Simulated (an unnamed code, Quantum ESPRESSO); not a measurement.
# Work function of Ca(100), 5 layers, one monolayer of In on top sites, part 2 of 9

Wanted: work functions and the surface dipole of Ca(100), 5 layers, one monolayer of In on top sites at several levels, with their cost.

Quantum ESPRESSO 7.5; plane-wave DFT, PBE, GBRV ultrasoft pseudopotentials; geometry and cross-check by the unnamed code with PAW datasets.

So far. Step 2 (Geometry from the unnamed code): The relaxation lowers the energy by 2 meV an atom. Held were the atoms numbered 1, 2 and 3; the forces quoted are those on the free ones.

## (3) SCF with pw.x

The two faces differ, so the slab has a dipole. tefield with eamp = 0 and dipfield cancel the false field of the periodic images; the ramp (emaxpos, eopreg) must lie in the vacuum. pw.x drops all symmetry for this, which costs k-points.

Level of this step: plane-wave DFT, PBE, GBRV ultrasoft pseudopotentials (Quantum ESPRESSO 7.5).

scf.in reads:

```
&control
  prefix = 'scf'
  outdir = './out'
  pseudo_dir = './pseudo'
  calculation = 'scf'
  tprnfor = .true.
  tefield = .true.
  dipfield = .true.
/
&system
  ibrav = 0
  nat = 6
  ntyp = 2
  ecutwfc = 40
  ecutrho = 200
  occupations = 'smearing'
  smearing = 'mv'
  degauss = 0.02
  edir = 3
  emaxpos = 0.97
  eopreg = 0.04
  eamp = 0.0
/
&electrons
  conv_thr = 1e-07
  mixing_beta = 0.4
  electron_maxstep = 120
  mixing_mode = 'local-TF'
/
ATOMIC_SPECIES
  Ca  40.0780  ca_pbe_v1.uspp.F.UPF
  In  114.8180  in_pbe_v1.4.uspp.F.UPF
CELL_PARAMETERS angstrom
  3.94565583900000 0.00000000000000 0.00000000000000
  0.00000000000000 3.94565583900000 0.00000000000000
  0.00000000000000 0.00000000000000 30.16000000000000
ATOMIC_POSITIONS crystal
  Ca  0.000000000000 0.000000000000 0.275198939000
  Ca  0.500000000000 0.500000000000 0.367705570300
  Ca  0.000000000000 0.000000000000 0.460212201600
  Ca  0.500000000000 0.500000000000 0.550842840871
  Ca  0.000000000000 0.000000000000 0.641785930012
  In  0.000000000000 0.000000000000 0.751168352391
K_POINTS automatic
  8 8 1 0 0 0
```

On the command line:

```
OMP_NUM_THREADS=1 mpirun -n 4 pw.x -nk 4 -in scf.in > scf.out
```

The program printed:

```text
Program PWSCF v.7.5 starts
[citation notice left out]

     Parallel version (MPI & OpenMP), running on       4 processor cores
     Number of MPI processes:                 4
     Threads/MPI process:                     1

     MPI processes distributed on     1 nodes
[...]
Current dimensions of program PWSCF are:
     Max number of different atomic species (ntypx) = 10
     Max number of k-points (npk) =  40000
     Max angular momentum in pseudopotentials (lmaxx) =  4
     Presently no symmetry can be used with electric field

     K-points division:     npool     =       4
     Subspace diagonalization in iterative solution of the eigenvalue problem:
     a serial algorithm will be used

     G-vector sticks info
     --------------------
     sticks:   dense  smooth     PW     G-vecs:    dense   smooth      PW
     Sum         885     709    213               151477   108089   17753

     Using Slab Decomposition

     bravais-lattice index     =            0
     lattice parameter (alat)  =       7.4562  a.u.
     unit-cell volume          =    3168.5921 (a.u.)^3
     number of atoms/cell      =            6
     number of atomic types    =            2
     number of electrons       =        63.00
     number of Kohn-Sham states=           38
     kinetic-energy cutoff     =      40.0000  Ry
     charge density cutoff     =     200.0000  Ry
     scf convergence threshold =      1.0E-07
     mixing beta               =       0.4000
     number of iterations used =            8  local-TF  mixing
     Exchange-correlation=  SLA  PW   PBX  PBC
                           (   1   4   3   4   0   0   0)

     celldm(1)=   7.456209  celldm(2)=   0.000000  celldm(3)=   0.000000
     celldm(4)=   0.000000  celldm(5)=   0.000000  celldm(6)=   0.000000

     crystal axes: (cart. coord. in units of alat)
               a(1) = (   1.000000   0.000000   0.000000 )
               a(2) = (   0.000000   1.000000   0.000000 )
               a(3) = (   0.000000   0.000000   7.643850 )

     reciprocal axes: (cart. coord. in units 2 pi/alat)
               b(1) = (  1.000000  0.000000  0.000000 )
               b(2) = (  0.000000  1.000000  0.000000 )
               b(3) = (  0.000000  0.000000  0.130824 )

     PseudoPot. # 1 for Ca read from file:
     ./pseudo/ca_pbe_v1.uspp.F.UPF
     Pseudo is Ultrasoft + core correction, Zval = 10.0
     Generated by new atomic code, or converted to UPF format
     Using radial grid of  845 points,  6 beta functions with:
                l(1) =   0
                l(2) =   0
                l(3) =   1
                l(4) =   1
                l(5) =   2
                l(6) =   2
     Q(r) pseudized with  8 coefficients,  rinner =    1.500   1.500   1.500
                                                       1.500   1.500

     PseudoPot. # 2 for In read from file:
     ./pseudo/in_pbe_v1.4.uspp.F.UPF
     Pseudo is Ultrasoft + core correction, Zval = 13.0
     Generated by new atomic code, or converted to UPF format
     Using radial grid of  889 points,  6 beta functions with:
                l(1) =   0
                l(2) =   0
                l(3) =   1
                l(4) =   1
                l(5) =   2
                l(6) =   2
     Q(r) pseudized with  6 coefficients,  rinner =    1.400   1.400   1.400
                                                       1.400   1.400

     atomic species   valence    mass     pseudopotential
     Ca               10.00    40.07800     Ca( 1.00)
     In               13.00   114.81800     In( 1.00)

     No symmetry found

   Cartesian axes

     site n.     atom                  positions (alat units)
         1        Ca     tau(   1) = (   0.0000000   0.0000000   2.1035793  )
         2        Ca     tau(   2) = (   0.5000000   0.5000000   2.8106861  )
         3        Ca     tau(   3) = (   0.0000000   0.0000000   3.5177929  )
         4        Ca     tau(   4) = (   0.5000000   0.5000000   4.2105599  )
         5        Ca     tau(   5) = (   0.0000000   0.0000000   4.9057152  )
         6        In     tau(   6) = (   0.0000000   0.0000000   5.7418179  )

     number of k points=    34  Marzari-Vanderbilt smearing, width (Ry)=  0.0200
                       cart. coord. in units 2pi/alat
        k(    1) = (   0.0000000   0.0000000   0.0000000), wk =   0.0312500
        k(    2) = (   0.0000000   0.1250000   0.0000000), wk =   0.0625000
        k(    3) = (   0.0000000   0.2500000   0.0000000), wk =   0.0625000
        k(    4) = (   0.0000000   0.3750000   0.0000000), wk =   0.0625000
        k(    5) = (   0.0000000  -0.5000000   0.0000000), wk =   0.0312500
        k(    6) = (   0.1250000   0.0000000   0.0000000), wk =   0.0625000
        k(    7) = (   0.1250000   0.1250000   0.0000000), wk =   0.0625000
        k(    8) = (   0.1250000   0.2500000   0.0000000), wk =   0.0625000
        k(    9) = (   0.1250000   0.3750000   0.0000000), wk =   0.0625000
        k(   10) = (   0.1250000  -0.5000000   0.0000000), wk =   0.0625000
[...]
k(   34) = (  -0.5000000  -0.5000000   0.0000000), wk =   0.0312500

     Dense  grid:   151477 G-vectors     FFT dimensions: (  36,  36, 270)

     Smooth grid:   108089 G-vectors     FFT dimensions: (  32,  32, 240)

     Initial potential from superposition of free atoms

     starting charge      61.4727, renormalised to      63.0000

     negative rho (up, down):  2.633E-04 0.000E+00

     Adding external electric field

     Computed dipole along edir(3) :
        Dipole               20.2098 Ry au,         51.3681 Debye
        Dipole field          0.0802 Ry au,

        Potential amp.       -8.7707 Ry
        Total length         54.7144 bohr

     Starting wfcs are   59 randomized atomic wfcs

     Self-consistent Calculation

     iteration #  1     ecut=    40.00 Ry     beta= 0.40
     Davidson diagonalization with overlap
     c_bands:  3 eigenvalues not converged
     c_bands:  5 eigenvalues not converged
     c_bands:  2 eigenvalues not converged
     c_bands:  1 eigenvalues not converged
     c_bands:  2 eigenvalues not converged
     c_bands:  2 eigenvalues not converged
     c_bands:  5 eigenvalues not converged
     c_bands:  3 eigenvalues not converged
     c_bands:  1 eigenvalues not converged
     ethr =  1.00E-02,  avg # of iterations = 20.0

[...]
total energy              =    -507.99136929 Ry
     estimated scf accuracy    <       0.00091404 Ry

     iteration # 98     ecut=    40.00 Ry     beta= 0.40
[...]
negative rho (up, down):  2.495E-05 0.000E+00

[...]
Dipole               -0.1440 Ry au,         -0.3660 Debye
[...]
total energy              =    -507.99138706 Ry
     estimated scf accuracy    <       0.00002457 Ry

     iteration # 99     ecut=    40.00 Ry     beta= 0.40
[...]
negative rho (up, down):  2.444E-05 0.000E+00

[...]
Dipole               -0.1433 Ry au,         -0.3642 Debye
[...]
total energy              =    -507.99139309 Ry
     estimated scf accuracy    <       0.00001598 Ry

     iteration #100     ecut=    40.00 Ry     beta= 0.40
[...]
negative rho (up, down):  1.156E-05 0.000E+00

[...]
Dipole               -0.1433 Ry au,         -0.3642 Debye
[...]
total energy              =    -507.99139284 Ry
     estimated scf accuracy    <       0.00002307 Ry

     iteration #101     ecut=    40.00 Ry     beta= 0.40
[...]
negative rho (up, down):  1.078E-05 0.000E+00

[...]
Dipole               -0.1435 Ry au,         -0.3646 Debye
[...]
total energy              =    -507.99139150 Ry
     estimated scf accuracy    <       0.00002895 Ry

     iteration #102     ecut=    40.00 Ry     beta= 0.40
[...]
negative rho (up, down):  1.907E-05 0.000E+00

[...]
Dipole               -0.1434 Ry au,         -0.3646 Debye
[...]
total energy              =    -507.99139218 Ry
     estimated scf accuracy    <       0.00000119 Ry

     iteration #103     ecut=    40.00 Ry     beta= 0.40
[...]
negative rho (up, down):  5.237E-05 0.000E+00

[...]
Dipole               -0.1431 Ry au,         -0.3637 Debye
[...]
total energy              =    -507.99139235 Ry
     estimated scf accuracy    <       0.00000245 Ry

     iteration #104     ecut=    40.00 Ry     beta= 0.40
[...]
negative rho (up, down):  5.285E-05 0.000E+00

[...]
Dipole               -0.1430 Ry au,         -0.3634 Debye
[...]
total energy              =    -507.99139234 Ry
     estimated scf accuracy    <       0.00000033 Ry

     iteration #105     ecut=    40.00 Ry     beta= 0.40
[...]
negative rho (up, down):  4.319E-05 0.000E+00

[...]
Dipole               -0.1441 Ry au,         -0.3663 Debye
[...]
End of self-consistent calculation

          k = 0.0000 0.0000 0.0000 ( 13595 PWs)   bands (ev):

   -41.3627 -41.0135 -40.7402 -40.7216 -40.6784 -22.3789 -22.2734 -22.2733
   -21.9943 -21.9584 -21.9584 -21.7571 -21.6954 -21.6937 -21.6937 -21.6644
   -21.6644 -21.6507 -21.6260 -21.6260 -13.5430 -13.4989 -13.4818 -13.4818
   -13.4221  -4.4624  -2.4919  -2.0138  -1.2610  -0.3592   0.4378   1.1826
     1.8026   1.9524   2.1328   2.5145   2.6494   3.0295

          k = 0.0000 0.1250 0.0000 ( 13595 PWs)   bands (ev):

   -41.3621 -41.0130 -40.7394 -40.7211 -40.6779 -22.3779 -22.2827 -22.2726
   -21.9933 -21.9680 -21.9575 -21.7549 -21.7115 -21.6919 -21.6874 -21.6754
   -21.6641 -21.6495 -21.6344 -21.6257 -13.5406 -13.4912 -13.4851 -13.4815
   -13.4249  -4.3389  -2.3211  -1.8495  -1.1051  -0.2109   0.5771   1.2828
     1.8554   1.9529   2.1081   2.4680   2.6115   2.9476

          k = 0.0000 0.2500 0.0000 ( 13559 PWs)   bands (ev):

   -41.3608 -41.0116 -40.7376 -40.7200 -40.6766 -22.3757 -22.3052 -22.2707
   -21.9922 -21.9899 -21.9555 -21.7515 -21.7363 -21.6963 -21.6884 -21.6875
   -21.6637 -21.6547 -21.6483 -21.6250 -13.5366 -13.4931 -13.4809 -13.4706
   -13.4316  -3.9901  -1.8252  -1.3763  -0.6634   0.1985   0.9567   1.4940
     1.6883   1.8381   2.0228   2.1064   2.3066   2.6227

          k = 0.0000 0.3750 0.0000 ( 13529 PWs)   bands (ev):

   -41.3594 -41.0102 -40.7358 -40.7189 -40.6754 -22.3734 -22.3276 -22.2688
   -22.0142 -21.9884 -21.9535 -21.7590 -21.7548 -21.7117 -21.6933 -21.6826
   -21.6675 -21.6638 -21.6511 -21.6243 -13.5340 -13.5011 -13.4802 -13.4487
   -13.4382  -3.5205  -1.0535  -0.6547  -0.0276   0.6449   0.7949   0.8977
     1.3153   1.5355   1.7355   1.9324   2.2130   2.3679

          k = 0.0000-0.5000 0.0000 ( 13512 PWs)   bands (ev):

   -41.3589 -41.0096 -40.7350 -40.7185 -40.6748 -22.3725 -22.3369 -22.2680
   -22.0236 -21.9875 -21.9527 -21.7682 -21.7592 -21.7174 -21.6932 -21.6802
   -21.6731 -21.6641 -21.6519 -21.6240 -13.5332 -13.5044 -13.4800 -13.4410
   -13.4393  -3.2562  -0.1139  -0.0819   0.1087   0.2450   0.2616   0.4868
     1.2373   1.5818   1.6533   2.0418   2.0595   2.4679

          k = 0.1250 0.0000 0.0000 ( 13595 PWs)   bands (ev):

   -41.3621 -41.0130 -40.7394 -40.7211 -40.6779 -22.3779 -22.2827 -22.2725
   -21.9933 -21.9680 -21.9575 -21.7549 -21.7115 -21.6919 -21.6874 -21.6754
   -21.6641 -21.6495 -21.6344 -21.6257 -13.5406 -13.4912 -13.4851 -13.4815
   -13.4249  -4.3389  -2.3211  -1.8495  -1.1051  -0.2109   0.5771   1.2828
     1.8554   1.9529   2.1081   2.4680   2.6115   2.9476

[...]
the Fermi energy is     1.3302 ev

!    total energy              =    -507.99139233 Ry
     estimated scf accuracy    <       0.00000003 Ry
     smearing contrib. (-TS)   =      -0.00192096 Ry
     internal energy E=F+TS    =    -507.98947136 Ry

     The total energy is F=E-TS. E is the sum of the following terms:
     one-electron contribution =   -1818.43226630 Ry
     hartree contribution      =     910.31265477 Ry
     xc contribution           =     -96.37963046 Ry
     ewald contribution        =     496.50968828 Ry
     electric field correction =       0.00008235 Ry

     convergence has been achieved in 105 iterations

     negative rho (up, down):  4.319E-05 0.000E+00

     Forces acting on atoms (cartesian axes, Ry/au):

     atom    1 type  1   force =     0.00000006    0.00000071    0.00492080
     atom    2 type  1   force =     0.00000065    0.00000020   -0.00254632
     atom    3 type  1   force =    -0.00000015   -0.00000101   -0.00211636
     atom    4 type  1   force =    -0.00000008    0.00000078   -0.00015424
     atom    5 type  1   force =    -0.00000013   -0.00000006    0.00034533
     atom    6 type  2   force =    -0.00000036   -0.00000061   -0.00044921

     Total force =     0.005960     Total SCF correction =     0.000640
     SCF correction compared to forces is large: reduce conv_thr to get better values

[...]
=------------------------------------------------------------------------------=
   JOB DONE.
=------------------------------------------------------------------------------=
[key lines of the parts left out:]
Dipole field         -0.0006 Ry au,
```

Numbers from this step:

```
free energy             : -6911.5750 eV
Fermi energy            : 1.330 eV
dipole along the normal : -0.07626 e·Å
```

The run needed 105 iterations to bring the estimated error under 1e-07 Ry; the largest force on any atom, held or free, is 0.13 eV/Å.

## (4) Electrostatic potential

plot_num = 11 writes the bare and Hartree potential. It leaves out exchange and correlation, which fade slowly, so it flattens close to the surface.

pot.in reads:

```
&inputpp
  prefix = 'scf'
  outdir = './out'
  filplot = 'pot.dat'
  plot_num = 11
/
```

On the command line:

```
OMP_NUM_THREADS=1 mpirun -n 4 pp.x -in pot.in > pot.out
```

The program printed:

```text
[banner, memory and clock lines left out]
Program POST-PROC v.7.5 starts

          URL

     ./out/scf.save/

     IMPORTANT: XC functional enforced from input :
     Exchange-correlation= PBE
                           (   1   4   3   4   0   0   0)
     Any further DFT definition will be discarded
     Please, verify this is what you really want

     negative rho (up, down):  4.319E-05 0.000E+00

     Adding external electric field

     Computed dipole along edir(3) :
        Dipole               -0.1441 Ry au,         -0.3663 Debye
        Dipole field         -0.0006 Ry au,

        Potential amp.        0.0625 Ry
        Total length         54.7144 bohr

     Calling punch_plot, plot_num =  11

     Adding external electric field

     Computed dipole along edir(3) :
        Dipole               -0.1441 Ry au,         -0.3663 Debye
        Dipole field         -0.0006 Ry au,

        Potential amp.        0.0625 Ry
        Total length         54.7144 bohr

     Writing data to file  pot.dat
     Message from routine chdens:
     namelist plot not found or invalid, exiting
```

This step gave:

```
work function of the upper face                                       : 3.657 eV
slope of the potential above                                          : 9.87e-4 eV/Å
upper vacuum line continued to the top atoms, over the Fermi level    : 3.652 eV
work function of the lower face                                       : 2.770 eV
slope of the potential below                                          : -0.001612 eV/Å
lower vacuum line continued to the bottom atoms, over the Fermi level : 2.761 eV
```

The potential energy, planar mean oscillates, so the rows of the table below give means over windows of 2 Å about each position, cut where the curve ends. Its maxima inside the range that stand out by 2 % of the span (Å: eV): 9.7: 0.799, 12.5: 0.732, 15.2: 0.573, 18.0: 0.690, 21.1: 2.56, 29.2: 3.66. Its minima: 8.3: -9.58, 11.1: -9.22, 13.9: -9.23, 16.6: -9.22, 19.3: -9.55, 22.7: -8.41.

Electrostatic potential energy of an electron, with the sawtooth; zero at the Fermi level. Table of potential energy, planar mean by z; means over each step:

```tsv
z (Å)	potential energy, planar mean (eV)
0	2.81
2	2.77
4	2.76
6	2.21
8	-4.79
10	-1.86
12	-2.59
14	-4.66
16	-3.79
18	-1.53
20	-3.39
22	-2.77
24	1.01
26	3.63
28	3.66
30	3.44
```

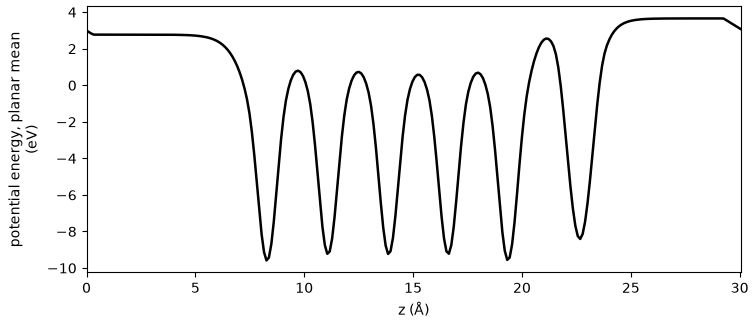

Potential energy, planar mean, plotted against z.

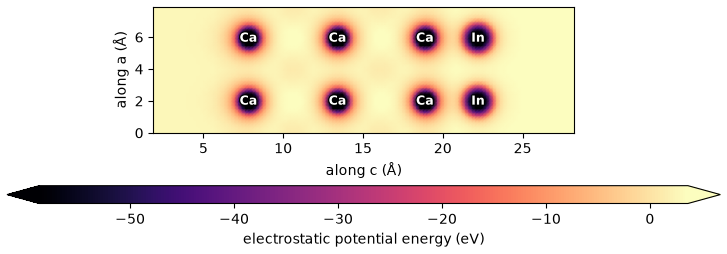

Electrostatic potential energy in the ca plane at fractional y = 0.000, with atoms of Ca and In within 0.2 Å of it. With pseudopotentials it is smooth inside the atoms' cores, unlike the true potential. The map starts off the cell's origin, so that atoms lie inside it. The far vacuum is left out of the map.

The vacuum is flat to 1.6 meV/Å, so its level is well defined. Inside the slab the curve depends on the local part of the pseudopotentials; only the vacuum level has a meaning of its own.

## (5) Macroscopic average

average.x takes the planar mean and smooths it over a window of one repeat.

avg.in reads:

```
1
pot.dat
1.0
432
3
5.2723358877
```

On the command line:

```
OMP_NUM_THREADS=1 average.x < avg.in > avg.out
```

The program printed:

```text
[banner, memory and clock lines left out]
Program AVERAGE v.7.5 starts

          URL

     Reading header from file  pot.dat
     Reading data from file  pot.dat
     Output written to file avg.dat

[...]
```

Read from the output:

* average.x's running mean inside the slab, on the run's own zero: -1.892 eV
* mean potential by an exact Fourier window inside the slab, on the run's own zero: -1.892 eV

The potential energy (planar mean) oscillates, so the rows of the table below give means over windows of 2 Å about each position, cut where the curve ends. Its maxima inside the range that stand out by 2 % of the span (Å: eV): 9.7: 0.800, 12.5: 0.735, 15.2: 0.584, 17.9: 0.687, 21.1: 2.55, 29.2: 3.66. Its minima: 8.3: -9.60, 11.1: -9.25, 13.9: -9.25, 16.6: -9.24, 19.3: -9.57, 22.7: -8.40.

Electrostatic potential energy of an electron, with the sawtooth; zero at the Fermi level; window 2.7900 Å. Table of potential energy by z; means over each step:

```tsv
z (Å)	planar mean (eV)	running mean (eV)
0	2.81	2.96
2	2.77	2.78
4	2.76	2.74
6	2.21	1.59
8	-4.80	-3.07
10	-1.85	-3.21
12	-2.59	-3.20
14	-4.66	-3.32
16	-3.79	-3.33
18	-1.52	-3.35
20	-3.39	-2.41
22	-2.76	-2.00
24	1.00	0.224
26	3.63	3.56
28	3.66	3.63
30	3.42	3.32
```

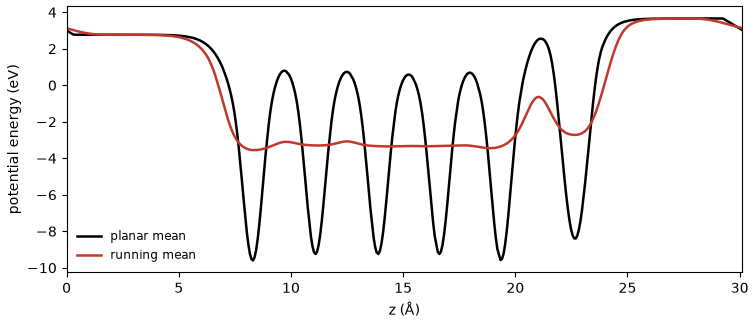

Potential energy against z.

Where the running mean is not flat inside, average.x's window, rounded to the grid, doesn't match the spacings there.

[end of part 2 of 9]

[Logs are printed without paths, hosts, clocks, repeated set-up lines and the standing remarks that a program may print on its own settings, such as how far it seeks lower states.]

[Hosts, paths, dates, database ids (printed as entryN), source tags and the programs' standing remarks are cut or masked in the printed files.]

[Maps of the electrostatic potential energy from the unnamed code leave out the sawtooth potential of an applied field or a dipole correction, so their vacuum need not be flat; planar profiles and work functions include it.]
